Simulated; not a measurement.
C11H10O3Ti (TiCp2(CO3))

| atom | x (Å) | y (Å) | z (Å) |
| --- | --- | --- | --- |
| Ti | 0.2751 | 0.0021 | 0.0032 |
| C | -1.6510 | 0.1766 | 1.4400 |
| C | -0.7285 | 1.1807 | 1.8245 |
| C | 0.4374 | 0.5371 | 2.3263 |
| C | 0.2470 | -0.8582 | 2.2234 |
| C | -1.0385 | -1.0869 | 1.6541 |
| H | -2.6440 | 0.3445 | 1.0236 |
| H | -0.8756 | 2.2592 | 1.7414 |
| H | 1.3474 | 1.0382 | 2.6533 |
| H | 0.9856 | -1.6229 | 2.4603 |
| H | -1.4781 | -2.0614 | 1.4345 |
| C | -1.4837 | -0.6095 | -1.4838 |
| C | -0.2941 | -1.1807 | -1.9984 |
| C | 0.5741 | -0.1243 | -2.3756 |
| C | -0.0711 | 1.1007 | -2.0883 |
| C | -1.3426 | 0.8077 | -1.5274 |
| H | -2.3468 | -1.1586 | -1.1076 |
| H | -0.0546 | -2.2440 | -2.0450 |
| H | 1.5949 | -0.2391 | -2.7404 |
| H | 0.3684 | 2.0915 | -2.2059 |
| H | -2.0807 | 1.5392 | -1.1978 |
| O | 1.8584 | 1.1105 | 0.0246 |
| C | 2.6576 | 0.0280 | -0.0032 |
| O | 3.8613 | 0.0411 | -0.0095 |
| O | 1.8820 | -1.0715 | -0.0264 |

Geometry: r2SCAN-D4/def2-SVP.

The calculation used RKS PBE0-D4/def2-TZVP.

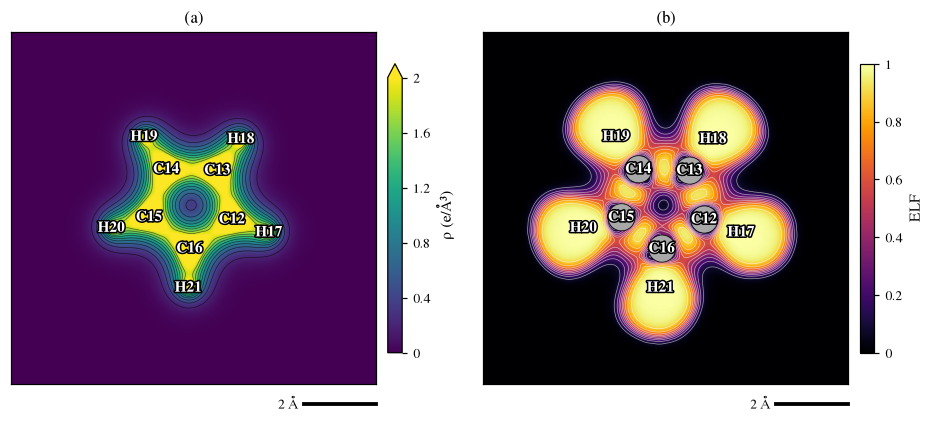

Figure 1. (a) electron density; (b) ELF on the plane of atoms C15, C16 and H21. Grey discs cover the atomic cores in the ELF map.

Question: Interpret the plot.

Answer: The section cuts through C and H sites. C–C (1.42 Å): ρ at the midpoint is about 2 e/Å³; the ELF peaks at about 0.95 between the atoms, as expected for a covalent bond. C–H (1.09 Å): ρ is about 2 e/Å³ halfway; the ELF climbs to about 1 towards the hydrogen, as it does in any bond to H (a covalent bond by its length).

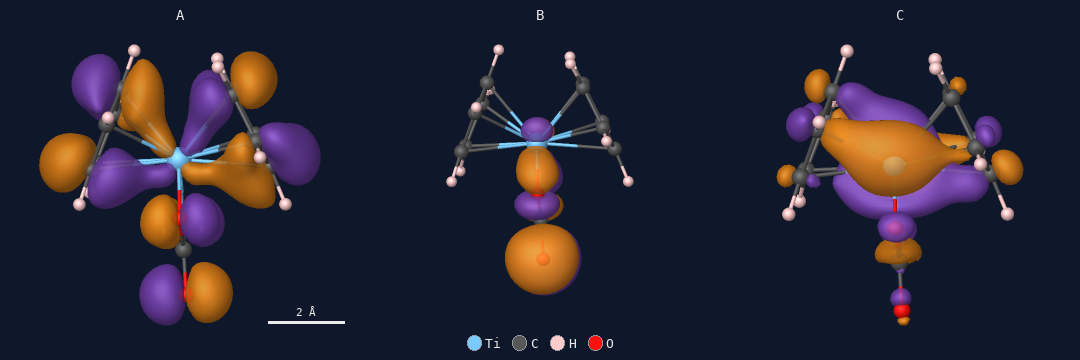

Figure 2. Three frontier orbitals at ±0.08 Å⁻³ᐟ² (orange and purple are the two phases), in no order.

Question: Order the three orbitals by energy and name them.

Answer: B is the HOMO−1 (−7.34 eV). By Hirshfeld shares it lies mainly on O24 (about 70 %), C23 (about 10 %), O25 (about 5 %) and O22 (about 5 %); largely a lone pair of O24. A is the HOMO (−6.85 eV). Its weight (Hirshfeld) is mainly on O24 (about 15 %), C14 (about 10 %), C4 (about 10 %), C2 (about 10 %), O22 (about 10 %) and O25 (about 10 %). C is the LUMO (−2.90 eV). Its weight (Hirshfeld) is mainly on Ti1 (about 70 %).

Question: What is the HOMO–LUMO gap?

Answer: 3.95 eV between the orbital energies.

Run time: the PBE0-D4/def2-TZVP single point behind this (25 atoms in its input) took 14 s of wall time on one NVIDIA H100 GPU, with 2 threads of AMD EPYC 7R13. Launch command: `dft run in.yaml --threads 2 --pin off --events-out ev --progress --plain --max-ram 32768MiB --backend cuda --devices 0, --max-vram 18GiB`. The host and GPU were shared with other jobs. The program was a development build.
